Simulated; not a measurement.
# Molecular dynamics, with input and output: AlH$_{5}$O (part 1 of 4)

AlH$_{5}$O, computed with RKS PBE0/def2-SVP.

It belongs to a series of runs on one base structure; here: dynamics from the highest image of the converged band. Figures and captions count atoms from 1; the log counts them from 0 in places.

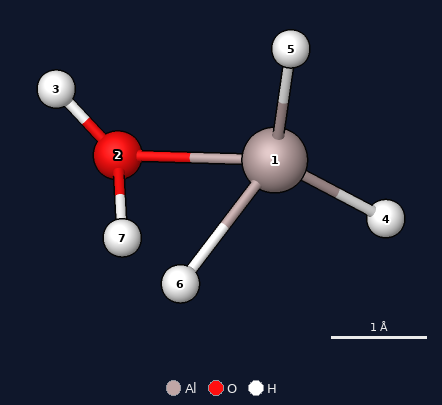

Fig. 1: The input geometry (ball-and-stick view, seen at a tilt; atoms are numbered from 1 in the order of the input). Sticks mark near contacts. Bond lengths as drawn: Al–H 1.58 to 1.79 Å, Al–O 1.88 Å and H–O 0.96 to 1.25 Å.

Key numbers:

| quantity | value |
| --- | --- |
| outcome | finished |
| mean temperature over the second half | 390 K |
| trajectory | 200 steps, 100 fs |
| ensemble | nve |
| temperature in the input | 100.0 K |
| time step | 0.5 fs |
| potential energy (last step) | −8715.8339 eV |
| mean-field energy (last step) | −8715.8339 eV |
| largest force (length of the vector) (last step) | 1.153 eV/Å |
| hardware | 1 thread of Arm Neoverse V2, 24 GiB of memory available, shared host |
| wall time | 3.2 min |
| peak memory | 0.094 GiB |

Notes:

So short a trajectory is not equilibrated.

Input:
```yaml
crystal:
  periodic: [false, false, false]
  atoms:
    - { symbol: Al, position_ang: [0.012328, 0.228723, 0.00832] }
    - { symbol: O, position_ang: [-0.008255, -0.014052, 1.868022] }
    - { symbol: H, position_ang: [-0.797515, -0.300504, 2.342617] }
    - { symbol: H, position_ang: [1.405918, -0.10636, -0.660576] }
    - { symbol: H, position_ang: [-1.405898, -0.015535, -0.662964] }
    - { symbol: H, position_ang: [0.05144, 1.861762, 0.73016] }
    - { symbol: H, position_ang: [-0.019518, 1.193269, 1.53032] }
basis:
  gaussian: { orbitals: def2-SVP }
hamiltonian:
  xc: pbe0
md:
  timestep: 0.5
  n_steps: 200
  ensemble: nve
  temperature: 100.0
  initial_velocities: maxwell_boltzmann
  seed: 9139
```

Run as:
```bash
dft run input.yaml --threads 1 --pin off --max-ram 2048MiB --backend cpu --events-out ev --progress --plain --runs-dir out
```

The program's output:
```
Engine: dft, aarch64-unknown-linux-gnu
Functional definition: PBE0
  parameter a = 0.25
  parameter kappa = 0.804
  parameter beta = 0.06672455060314922
  exchange = (1 - a)*pbe_x(kappa = kappa, mu = beta*pi^2/3) + a*exact_x
  correlation = pbe_c(beta = beta)
587 factors; integrals over basis functions are off by at most 3.7e-4 eV
mean field evaluation 1: about -8712.1372 eV, gradient 4.3e1 eV
mean field evaluation 2: about -8705.7869 eV, gradient 7.2e1 eV
mean field evaluation 4: about -8715.4562 eV, gradient 6.0e-1 eV
mean field evaluation 8: about -8715.4570 eV, gradient 2.5e-3 eV
mean field -8715.45698294 eV, -320.2871365740 hartree, gradient 5.8e-5 eV, S^2 0.000000; 0 other end points of the search recorded, 0 dependent functions left out
the calculation of the forces begins
reference -8715.45700990 eV, -320.2871375649 hartree; 13, 13 occupied and 44, 44 virtual orbitals, 587 factors
md step     0: t =     0.00 fs  T =   100.0 K  F+E_penalty+E_count = -8715.45698294 eV  E_kin = 0.064630 eV  conserved = -8715.39235294 eV  (20 SCF iters)
these checks for a lower state are left out or cut short: starts, cluster_reference, orbital_swaps, neighbouring_geometries, increment
587 factors; integrals over basis functions are off by at most 3.9e-4 eV
mean field evaluation 16: about -8715.4563 eV, gradient 2.5e-5 eV
mean field -8715.45625686 eV, -320.2871098911 hartree, gradient 2.9e-5 eV, S^2 0.000000; 0 other end points of the search recorded, 0 dependent functions left out
the calculation of the forces begins
reference -8715.45628382 eV, -320.2871108819 hartree; 13, 13 occupied and 44, 44 virtual orbitals, 587 factors
md step     1: t =     0.50 fs  T =    98.9 K  F+E_penalty+E_count = -8715.45625686 eV  E_kin = 0.063919 eV  conserved = -8715.39233815 eV  (21 SCF iters)
[... from here on the SCF iterations and repeated set-up lines of each step are left out, up to the last step ...]
md step     2: t =     1.00 fs  T =    95.8 K  F+E_penalty+E_count = -8715.45424550 eV  E_kin = 0.061937 eV  conserved = -8715.39230864 eV  (21 SCF iters)
md step     3: t =     1.50 fs  T =    91.5 K  F+E_penalty+E_count = -8715.45139413 eV  E_kin = 0.059119 eV  conserved = -8715.39227470 eV  (21 SCF iters)
md step     4: t =     2.00 fs  T =    86.6 K  F+E_penalty+E_count = -8715.44822231 eV  E_kin = 0.055976 eV  conserved = -8715.39224668 eV  (21 SCF iters)
md step     5: t =     2.50 fs  T =    81.9 K  F+E_penalty+E_count = -8715.44516168 eV  E_kin = 0.052931 eV  conserved = -8715.39223098 eV  (21 SCF iters)
md step     6: t =     3.00 fs  T =    77.7 K  F+E_penalty+E_count = -8715.44245514 eV  E_kin = 0.050227 eV  conserved = -8715.39222788 eV  (21 SCF iters)
md step     7: t =     3.50 fs  T =    74.1 K  F+E_penalty+E_count = -8715.44015170 eV  E_kin = 0.047920 eV  conserved = -8715.39223191 eV  (21 SCF iters)
md step     8: t =     4.00 fs  T =    71.1 K  F+E_penalty+E_count = -8715.43819232 eV  E_kin = 0.045958 eV  conserved = -8715.39223438 eV  (21 SCF iters)
md step     9: t =     4.50 fs  T =    68.6 K  F+E_penalty+E_count = -8715.43654490 eV  E_kin = 0.044317 eV  conserved = -8715.39222760 eV  (21 SCF iters)
md step    10: t =     5.00 fs  T =    66.7 K  F+E_penalty+E_count = -8715.43532197 eV  E_kin = 0.043113 eV  conserved = -8715.39220926 eV  (21 SCF iters)
md step    11: t =     5.50 fs  T =    66.0 K  F+E_penalty+E_count = -8715.43481516 eV  E_kin = 0.042631 eV  conserved = -8715.39218431 eV  (21 SCF iters)
md step    12: t =     6.00 fs  T =    66.9 K  F+E_penalty+E_count = -8715.43541747 eV  E_kin = 0.043254 eV  conserved = -8715.39216298 eV  (21 SCF iters)
md step    13: t =     6.50 fs  T =    70.1 K  F+E_penalty+E_count = -8715.43746688 eV  E_kin = 0.045312 eV  conserved = -8715.39215505 eV  (22 SCF iters)
md step    14: t =     7.00 fs  T =    75.7 K  F+E_penalty+E_count = -8715.44109886 eV  E_kin = 0.048935 eV  conserved = -8715.39216346 eV  (22 SCF iters)
md step    15: t =     7.50 fs  T =    83.6 K  F+E_penalty+E_count = -8715.44620069 eV  E_kin = 0.054018 eV  conserved = -8715.39218282 eV  (22 SCF iters)
md step    16: t =     8.00 fs  T =    93.3 K  F+E_penalty+E_count = -8715.45249762 eV  E_kin = 0.060295 eV  conserved = -8715.39220243 eV  (21 SCF iters)
md step    17: t =     8.50 fs  T =   104.5 K  F+E_penalty+E_count = -8715.45972070 eV  E_kin = 0.067508 eV  conserved = -8715.39221264 eV  (21 SCF iters)
md step    18: t =     9.00 fs  T =   116.9 K  F+E_penalty+E_count = -8715.46775668 eV  E_kin = 0.075546 eV  conserved = -8715.39221086 eV  (21 SCF iters)
md step    19: t =     9.50 fs  T =   130.7 K  F+E_penalty+E_count = -8715.47669482 eV  E_kin = 0.084492 eV  conserved = -8715.39220282 eV  (21 SCF iters)
md step    20: t =    10.00 fs  T =   146.3 K  F+E_penalty+E_count = -8715.48674899 eV  E_kin = 0.094550 eV  conserved = -8715.39219882 eV  (20 SCF iters)
md step    21: t =    10.50 fs  T =   163.8 K  F+E_penalty+E_count = -8715.49810150 eV  E_kin = 0.105892 eV  conserved = -8715.39220947 eV  (21 SCF iters)
md step    22: t =    11.00 fs  T =   183.4 K  F+E_penalty+E_count = -8715.51074701 eV  E_kin = 0.118508 eV  conserved = -8715.39223941 eV  (21 SCF iters)
md step    23: t =    11.50 fs  T =   204.5 K  F+E_penalty+E_count = -8715.52442519 eV  E_kin = 0.132142 eV  conserved = -8715.39228324 eV  (21 SCF iters)
md step    24: t =    12.00 fs  T =   226.5 K  F+E_penalty+E_count = -8715.53870321 eV  E_kin = 0.146379 eV  conserved = -8715.39232457 eV  (22 SCF iters)
md step    25: t =    12.50 fs  T =   248.9 K  F+E_penalty+E_count = -8715.55321769 eV  E_kin = 0.160877 eV  conserved = -8715.39234023 eV  (21 SCF iters)
md step    26: t =    13.00 fs  T =   271.8 K  F+E_penalty+E_count = -8715.56800321 eV  E_kin = 0.175691 eV  conserved = -8715.39231204 eV  (21 SCF iters)
md step    27: t =    13.50 fs  T =   296.3 K  F+E_penalty+E_count = -8715.58373418 eV  E_kin = 0.191493 eV  conserved = -8715.39224137 eV  (19 SCF iters)
md step    28: t =    14.00 fs  T =   324.2 K  F+E_penalty+E_count = -8715.60166173 eV  E_kin = 0.209503 eV  conserved = -8715.39215903 eV  (20 SCF iters)
md step    29: t =    14.50 fs  T =   357.4 K  F+E_penalty+E_count = -8715.62312088 eV  E_kin = 0.231004 eV  conserved = -8715.39211701 eV  (19 SCF iters)
md step    30: t =    15.00 fs  T =   397.0 K  F+E_penalty+E_count = -8715.64875659 eV  E_kin = 0.256598 eV  conserved = -8715.39215819 eV  (21 SCF iters)
md step    31: t =    15.50 fs  T =   441.9 K  F+E_penalty+E_count = -8715.67791254 eV  E_kin = 0.285628 eV  conserved = -8715.39228411 eV  (22 SCF iters)
md step    32: t =    16.00 fs  T =   489.2 K  F+E_penalty+E_count = -8715.70864607 eV  E_kin = 0.316199 eV  conserved = -8715.39244687 eV  (22 SCF iters)
md step    33: t =    16.50 fs  T =   535.2 K  F+E_penalty+E_count = -8715.73846888 eV  E_kin = 0.345893 eV  conserved = -8715.39257621 eV  (21 SCF iters)
md step    34: t =    17.00 fs  T =   576.8 K  F+E_penalty+E_count = -8715.76541822 eV  E_kin = 0.372799 eV  conserved = -8715.39261915 eV  (21 SCF iters)
md step    35: t =    17.50 fs  T =   613.2 K  F+E_penalty+E_count = -8715.78886597 eV  E_kin = 0.396300 eV  conserved = -8715.39256588 eV  (22 SCF iters)
md step    36: t =    18.00 fs  T =   645.6 K  F+E_penalty+E_count = -8715.80967773 eV  E_kin = 0.417230 eV  conserved = -8715.39244799 eV  (21 SCF iters)
md step    37: t =    18.50 fs  T =   676.8 K  F+E_penalty+E_count = -8715.82972792 eV  E_kin = 0.437408 eV  conserved = -8715.39232000 eV  (21 SCF iters)
md step    38: t =    19.00 fs  T =   709.9 K  F+E_penalty+E_count = -8715.85105012 eV  E_kin = 0.458814 eV  conserved = -8715.39223612 eV  (21 SCF iters)
md step    39: t =    19.50 fs  T =   746.9 K  F+E_penalty+E_count = -8715.87497693 eV  E_kin = 0.482744 eV  conserved = -8715.39223332 eV  (22 SCF iters)
md step    40: t =    20.00 fs  T =   787.9 K  F+E_penalty+E_count = -8715.90155126 eV  E_kin = 0.509231 eV  conserved = -8715.39232014 eV  (19 SCF iters)
md step    41: t =    20.50 fs  T =   830.8 K  F+E_penalty+E_count = -8715.92939070 eV  E_kin = 0.536918 eV  conserved = -8715.39247248 eV  (20 SCF iters)
md step    42: t =    21.00 fs  T =   871.8 K  F+E_penalty+E_count = -8715.95608025 eV  E_kin = 0.563446 eV  conserved = -8715.39263472 eV  (21 SCF iters)
md step    43: t =    21.50 fs  T =   907.2 K  F+E_penalty+E_count = -8715.97905104 eV  E_kin = 0.586316 eV  conserved = -8715.39273456 eV  (21 SCF iters)
md step    44: t =    22.00 fs  T =   934.5 K  F+E_penalty+E_count = -8715.99670296 eV  E_kin = 0.603990 eV  conserved = -8715.39271337 eV  (21 SCF iters)
md step    45: t =    22.50 fs  T =   954.2 K  F+E_penalty+E_count = -8716.00928842 eV  E_kin = 0.616722 eV  conserved = -8715.39256647 eV  (20 SCF iters)
md step    46: t =    23.00 fs  T =   969.5 K  F+E_penalty+E_count = -8716.01895422 eV  E_kin = 0.626588 eV  conserved = -8715.39236636 eV  (21 SCF iters)
md step    47: t =    23.50 fs  T =   984.7 K  F+E_penalty+E_count = -8716.02863471 eV  E_kin = 0.636401 eV  conserved = -8715.39223375 eV  (20 SCF iters)
md step    48: t =    24.00 fs  T =  1002.6 K  F+E_penalty+E_count = -8716.04026130 eV  E_kin = 0.648003 eV  conserved = -8715.39225782 eV  (19 SCF iters)
md step    49: t =    24.50 fs  T =  1022.8 K  F+E_penalty+E_count = -8716.05345924 eV  E_kin = 0.661032 eV  conserved = -8715.39242733 eV  (20 SCF iters)
md step    50: t =    25.00 fs  T =  1041.4 K  F+E_penalty+E_count = -8716.06572405 eV  E_kin = 0.673086 eV  conserved = -8715.39263849 eV  (20 SCF iters)
md step    51: t =    25.50 fs  T =  1054.0 K  F+E_penalty+E_count = -8716.07396262 eV  E_kin = 0.681192 eV  conserved = -8715.39277062 eV  (20 SCF iters)
md step    52: t =    26.00 fs  T =  1057.6 K  F+E_penalty+E_count = -8716.07628698 eV  E_kin = 0.683524 eV  conserved = -8715.39276348 eV  (20 SCF iters)
md step    53: t =    26.50 fs  T =  1052.6 K  F+E_penalty+E_count = -8716.07294153 eV  E_kin = 0.680307 eV  conserved = -8715.39263463 eV  (20 SCF iters)
md step    54: t =    27.00 fs  T =  1042.2 K  F+E_penalty+E_count = -8716.06604563 eV  E_kin = 0.673593 eV  conserved = -8715.39245305 eV  (19 SCF iters)
md step    55: t =    27.50 fs  T =  1030.9 K  F+E_penalty+E_count = -8716.05853737 eV  E_kin = 0.666241 eV  conserved = -8715.39229610 eV  (20 SCF iters)
md step    56: t =    28.00 fs  T =  1022.3 K  F+E_penalty+E_count = -8716.05294240 eV  E_kin = 0.660720 eV  conserved = -8715.39222198 eV  (19 SCF iters)
md step    57: t =    28.50 fs  T =  1018.4 K  F+E_penalty+E_count = -8716.05043238 eV  E_kin = 0.658177 eV  conserved = -8715.39225554 eV  (19 SCF iters)
md step    58: t =    29.00 fs  T =  1018.2 K  F+E_penalty+E_count = -8716.05042177 eV  E_kin = 0.658039 eV  conserved = -8715.39238320 eV  (20 SCF iters)
md step    59: t =    29.50 fs  T =  1018.5 K  F+E_penalty+E_count = -8716.05079090 eV  E_kin = 0.658237 eV  conserved = -8715.39255391 eV  (19 SCF iters)
md step    60: t =    30.00 fs  T =  1015.0 K  F+E_penalty+E_count = -8716.04870964 eV  E_kin = 0.656020 eV  conserved = -8715.39269010 eV  (19 SCF iters)
md step    61: t =    30.50 fs  T =  1004.4 K  F+E_penalty+E_count = -8716.04187197 eV  E_kin = 0.649158 eV  conserved = -8715.39271380 eV  (19 SCF iters)
md step    62: t =    31.00 fs  T =   985.8 K  F+E_penalty+E_count = -8716.02970228 eV  E_kin = 0.637111 eV  conserved = -8715.39259144 eV  (21 SCF iters)
md step    63: t =    31.50 fs  T =   961.6 K  F+E_penalty+E_count = -8716.01385975 eV  E_kin = 0.621490 eV  conserved = -8715.39237022 eV  (20 SCF iters)
md step    64: t =    32.00 fs  T =   936.6 K  F+E_penalty+E_count = -8715.99750521 eV  E_kin = 0.605333 eV  conserved = -8715.39217210 eV  (21 SCF iters)
md step    65: t =    32.50 fs  T =   915.0 K  F+E_penalty+E_count = -8715.98349560 eV  E_kin = 0.591378 eV  conserved = -8715.39211764 eV  (21 SCF iters)
md step    66: t =    33.00 fs  T =   898.0 K  F+E_penalty+E_count = -8715.97262279 eV  E_kin = 0.580388 eV  conserved = -8715.39223518 eV  (21 SCF iters)
md step    67: t =    33.50 fs  T =   883.1 K  F+E_penalty+E_count = -8715.96320090 eV  E_kin = 0.570761 eV  conserved = -8715.39243943 eV  (20 SCF iters)
md step    68: t =    34.00 fs  T =   866.0 K  F+E_penalty+E_count = -8715.95230814 eV  E_kin = 0.559708 eV  conserved = -8715.39260048 eV  (21 SCF iters)
md step    69: t =    34.50 fs  T =   843.4 K  F+E_penalty+E_count = -8715.93770116 eV  E_kin = 0.545068 eV  conserved = -8715.39263309 eV  (20 SCF iters)
md step    70: t =    35.00 fs  T =   814.7 K  F+E_penalty+E_count = -8715.91909606 eV  E_kin = 0.526561 eV  conserved = -8715.39253478 eV  (21 SCF iters)
md step    71: t =    35.50 fs  T =   782.7 K  F+E_penalty+E_count = -8715.89822090 eV  E_kin = 0.505856 eV  conserved = -8715.39236446 eV  (21 SCF iters)
md step    72: t =    36.00 fs  T =   751.5 K  F+E_penalty+E_count = -8715.87790723 eV  E_kin = 0.485706 eV  conserved = -8715.39220131 eV  (20 SCF iters)
md step    73: t =    36.50 fs  T =   725.3 K  F+E_penalty+E_count = -8715.86084104 eV  E_kin = 0.468730 eV  conserved = -8715.39211107 eV  (21 SCF iters)
md step    74: t =    37.00 fs  T =   706.1 K  F+E_penalty+E_count = -8715.84850635 eV  E_kin = 0.456378 eV  conserved = -8715.39212869 eV  (21 SCF iters)
md step    75: t =    37.50 fs  T =   693.8 K  F+E_penalty+E_count = -8715.84062129 eV  E_kin = 0.448371 eV  conserved = -8715.39225067 eV  (22 SCF iters)
md step    76: t =    38.00 fs  T =   685.1 K  F+E_penalty+E_count = -8715.83519644 eV  E_kin = 0.442762 eV  conserved = -8715.39243478 eV  (22 SCF iters)
md step    77: t =    38.50 fs  T =   675.6 K  F+E_penalty+E_count = -8715.82922552 eV  E_kin = 0.436619 eV  conserved = -8715.39260637 eV  (22 SCF iters)
md step    78: t =    39.00 fs  T =   661.0 K  F+E_penalty+E_count = -8715.81988259 eV  E_kin = 0.427202 eV  conserved = -8715.39268029 eV  (21 SCF iters)
md step    79: t =    39.50 fs  T =   639.4 K  F+E_penalty+E_count = -8715.80585728 eV  E_kin = 0.413256 eV  conserved = -8715.39260150 eV  (22 SCF iters)
md step    80: t =    40.00 fs  T =   612.4 K  F+E_penalty+E_count = -8715.78819022 eV  E_kin = 0.395800 eV  conserved = -8715.39239030 eV  (21 SCF iters)
md step    81: t =    40.50 fs  T =   584.6 K  F+E_penalty+E_count = -8715.76994855 eV  E_kin = 0.377796 eV  conserved = -8715.39215274 eV  (21 SCF iters)
md step    82: t =    41.00 fs  T =   561.0 K  F+E_penalty+E_count = -8715.75462726 eV  E_kin = 0.362603 eV  conserved = -8715.39202476 eV  (20 SCF iters)
md step    83: t =    41.50 fs  T =   544.7 K  F+E_penalty+E_count = -8715.74412899 eV  E_kin = 0.352052 eV  conserved = -8715.39207699 eV  (21 SCF iters)
md step    84: t =    42.00 fs  T =   534.5 K  F+E_penalty+E_count = -8715.73771301 eV  E_kin = 0.345451 eV  conserved = -8715.39226245 eV  (21 SCF iters)
md step    85: t =    42.50 fs  T =   526.4 K  F+E_penalty+E_count = -8715.73266800 eV  E_kin = 0.340210 eV  conserved = -8715.39245813 eV  (21 SCF iters)
md step    86: t =    43.00 fs  T =   516.1 K  F+E_penalty+E_count = -8715.72612561 eV  E_kin = 0.333570 eV  conserved = -8715.39255524 eV  (21 SCF iters)
md step    87: t =    43.50 fs  T =   501.6 K  F+E_penalty+E_count = -8715.71670200 eV  E_kin = 0.324183 eV  conserved = -8715.39251867 eV  (21 SCF iters)
md step    88: t =    44.00 fs  T =   483.8 K  F+E_penalty+E_count = -8715.70505694 eV  E_kin = 0.312671 eV  conserved = -8715.39238598 eV  (21 SCF iters)
md step    89: t =    44.50 fs  T =   465.9 K  F+E_penalty+E_count = -8715.69333773 eV  E_kin = 0.301107 eV  conserved = -8715.39223087 eV  (21 SCF iters)
md step    90: t =    45.00 fs  T =   451.7 K  F+E_penalty+E_count = -8715.68403358 eV  E_kin = 0.291908 eV  conserved = -8715.39212585 eV  (20 SCF iters)
md step    91: t =    45.50 fs  T =   443.6 K  F+E_penalty+E_count = -8715.67882439 eV  E_kin = 0.286706 eV  conserved = -8715.39211793 eV  (21 SCF iters)
md step    92: t =    46.00 fs  T =   441.9 K  F+E_penalty+E_count = -8715.67782374 eV  E_kin = 0.285606 eV  conserved = -8715.39221730 eV  (21 SCF iters)
md step    93: t =    46.50 fs  T =   444.1 K  F+E_penalty+E_count = -8715.67941871 eV  E_kin = 0.287026 eV  conserved = -8715.39239320 eV  (21 SCF iters)
md step    94: t =    47.00 fs  T =   445.9 K  F+E_penalty+E_count = -8715.68077248 eV  E_kin = 0.288194 eV  conserved = -8715.39257818 eV  (21 SCF iters)
md step    95: t =    47.50 fs  T =   442.9 K  F+E_penalty+E_count = -8715.67890596 eV  E_kin = 0.286220 eV  conserved = -8715.39268633 eV  (21 SCF iters)
md step    96: t =    48.00 fs  T =   432.3 K  F+E_penalty+E_count = -8715.67204089 eV  E_kin = 0.279389 eV  conserved = -8715.39265203 eV  (21 SCF iters)
md step    97: t =    48.50 fs  T =   414.8 K  F+E_penalty+E_count = -8715.66059360 eV  E_kin = 0.268116 eV  conserved = -8715.39247737 eV  (20 SCF iters)
md step    98: t =    49.00 fs  T =   394.3 K  F+E_penalty+E_count = -8715.64711654 eV  E_kin = 0.254865 eV  conserved = -8715.39225200 eV  (21 SCF iters)
md step    99: t =    49.50 fs  T =   375.7 K  F+E_penalty+E_count = -8715.63493664 eV  E_kin = 0.242829 eV  conserved = -8715.39210773 eV  (20 SCF iters)
md step   100: t =    50.00 fs  T =   362.2 K  F+E_penalty+E_count = -8715.62619265 eV  E_kin = 0.234066 eV  conserved = -8715.39212697 eV  (21 SCF iters)
md step   101: t =    50.50 fs  T =   353.3 K  F+E_penalty+E_count = -8715.62062542 eV  E_kin = 0.228346 eV  conserved = -8715.39227975 eV  (21 SCF iters)
md step   102: t =    51.00 fs  T =   345.9 K  F+E_penalty+E_count = -8715.61600613 eV  E_kin = 0.223551 eV  conserved = -8715.39245493 eV  (21 SCF iters)
md step   103: t =    51.50 fs  T =   336.1 K  F+E_penalty+E_count = -8715.60977722 eV  E_kin = 0.217232 eV  conserved = -8715.39254546 eV  (21 SCF iters)
```
